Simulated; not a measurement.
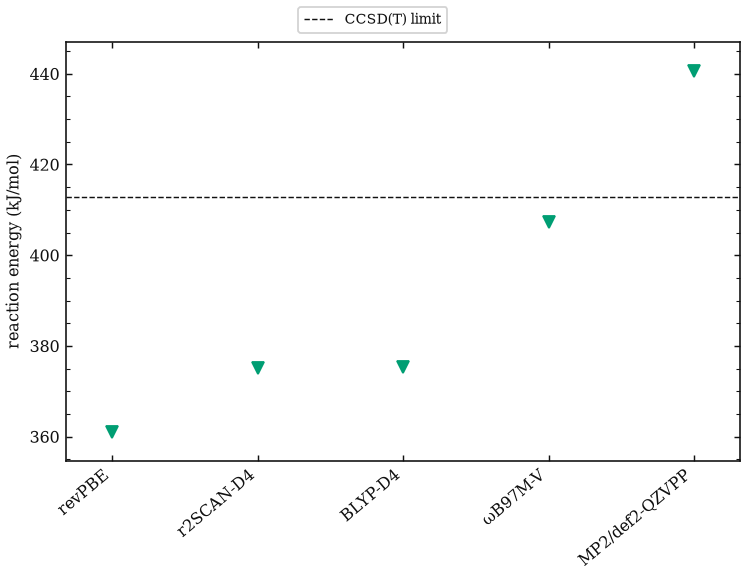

Electronic reaction energy of CH₇NOSi (OCN[SiH3]) → CH₃O ([CH2]O) [doublet] + SiNH₄ ([NH][SiH3]) [doublet] (SMILES in brackets) at several levels (functionals in def2-TZVPP unless a basis is named), isolated molecules at PBE0-D4 triple-zeta geometries, minima by their frequencies, no zero-point or thermal terms. The line is frozen-core CCSD(T) at the basis limit (MP2 extrapolated from triple and quadruple zeta, plus CCSD(T) less MP2 in a smaller set). No dispersion term is added to revPBE. The distance of MP2/def2-QZVPP to the limit includes basis error. The limit lies 10.3 kJ/mol from CCSD(T)/def2-TZVPP, so the line itself is uncertain by a part of that.

Which level comes closest to the line (CCSD(T) limit), and which misses most?

Answer. Closest ωB97M-V (407.3 kJ/mol), against 412.7 kJ/mol; farthest revPBE (361.0 kJ/mol).

Give the values.

Answer.
| level | kJ/mol | less CCSD(T) limit |
| --- | --- | --- |
| revPBE | 361.0 | −51.7 |
| r2SCAN-D4 | 375.1 | −37.6 |
| BLYP-D4 | 375.4 | −37.3 |
| ωB97M-V | 407.3 | −5.4 |
| MP2/def2-QZVPP | 440.6 | 27.9 |
| CCSD(T) limit | 412.7 | 0.0 |

Known limits of this run: one conformer of each flexible molecule.
